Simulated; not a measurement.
```yaml
atoms:
  - { symbol: C, position_ang: [-1.5065, -1.5870, -1.8891] }
  - { symbol: C, position_ang: [-2.0216, -0.6338, -0.8170] }
  - { symbol: C, position_ang: [-2.5657, -1.4231, 0.3686] }
  - { symbol: C, position_ang: [-3.1180, 0.2532, -1.3966] }
  - { symbol: O, position_ang: [-0.9193, 0.1213, -0.3618] }
  - { symbol: Sn, position_ang: [-0.6562, 2.0874, -0.1885] }
  - { symbol: O, position_ang: [1.1665, 2.0076, 0.5332] }
  - { symbol: C, position_ang: [2.0942, 0.9841, 0.8606] }
  - { symbol: C, position_ang: [3.3397, 1.6884, 1.3809] }
  - { symbol: C, position_ang: [2.4287, 0.1733, -0.3857] }
  - { symbol: C, position_ang: [1.5082, 0.0826, 1.9406] }
  - { symbol: H, position_ang: [-0.7076, -2.2090, -1.4807] }
  - { symbol: H, position_ang: [-1.1022, -1.0228, -2.7329] }
  - { symbol: H, position_ang: [-2.3027, -2.2391, -2.2572] }
  - { symbol: H, position_ang: [-3.3921, -2.0726, 0.0687] }
  - { symbol: H, position_ang: [-2.9256, -0.7418, 1.1437] }
  - { symbol: H, position_ang: [-1.7752, -2.0414, 0.7982] }
  - { symbol: H, position_ang: [-3.9552, -0.3469, -1.7605] }
  - { symbol: H, position_ang: [-3.5081, 0.9415, -0.6402] }
  - { symbol: H, position_ang: [-2.7382, 0.8412, -2.2380] }
  - { symbol: H, position_ang: [4.1120, 0.9663, 1.6582] }
  - { symbol: H, position_ang: [3.7435, 2.3532, 0.6143] }
  - { symbol: H, position_ang: [3.0928, 2.2890, 2.2589] }
  - { symbol: H, position_ang: [1.5346, -0.3282, -0.7607] }
  - { symbol: H, position_ang: [3.1862, -0.5836, -0.1662] }
  - { symbol: H, position_ang: [2.8200, 0.8321, -1.1651] }
  - { symbol: H, position_ang: [0.6132, -0.4189, 1.5682] }
  - { symbol: H, position_ang: [2.2313, -0.6776, 2.2477] }
  - { symbol: H, position_ang: [1.2435, 0.6766, 2.8190] }
```

Geometry: PBE0-D4/def2-TZVP; core potentials replace the inner electrons of Sn.

Level of theory: RKS PBE0-D4/def2-TZVPP.

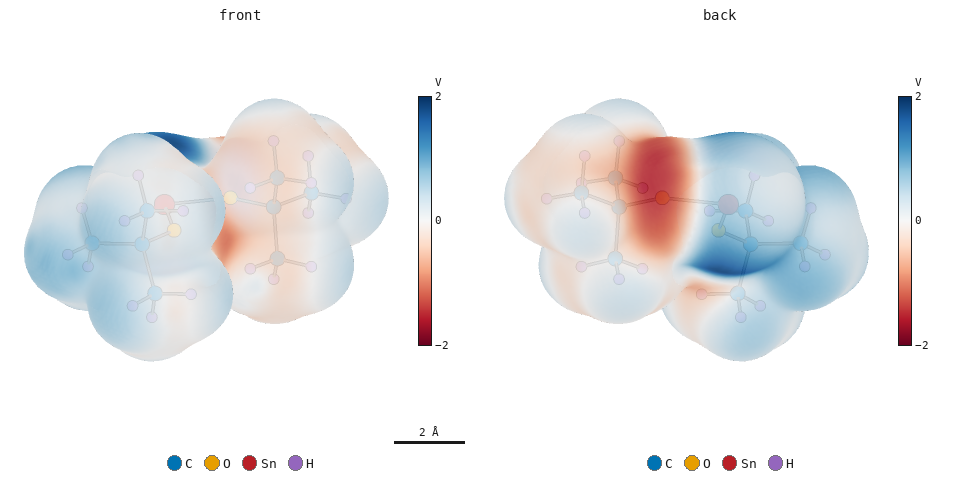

C$_{8}$H$_{18}$O$_{2}$Sn. The electrostatic potential painted on the density surface at 0.002 e/bohr³, seen from the front and from behind; the colour scale runs from red (negative) to blue (positive).

Question: Which sites attract a positive test charge, and which a negative one?

Answer: A positive charge is drawn to the negative regions and a negative charge to the positive ones. The most negative region (about −1.5 V) lies over O7, the most positive (about +1.7 V) over Sn6. O7 is a likely acceptor of a hydrogen bond.

Cost: the PBE0-D4/def2-TZVPP single point behind this (29 atoms in its input) took 10 s on one NVIDIA H100 GPU, with 11 threads of AMD EPYC 7R13. Command: `dft run in.yaml --threads 11 --pin off --events-out ev --progress --plain --max-ram 174080MiB --backend cuda --devices 0, --max-vram 75GiB`. The host was shared, so the time is rough. The program was a development build.
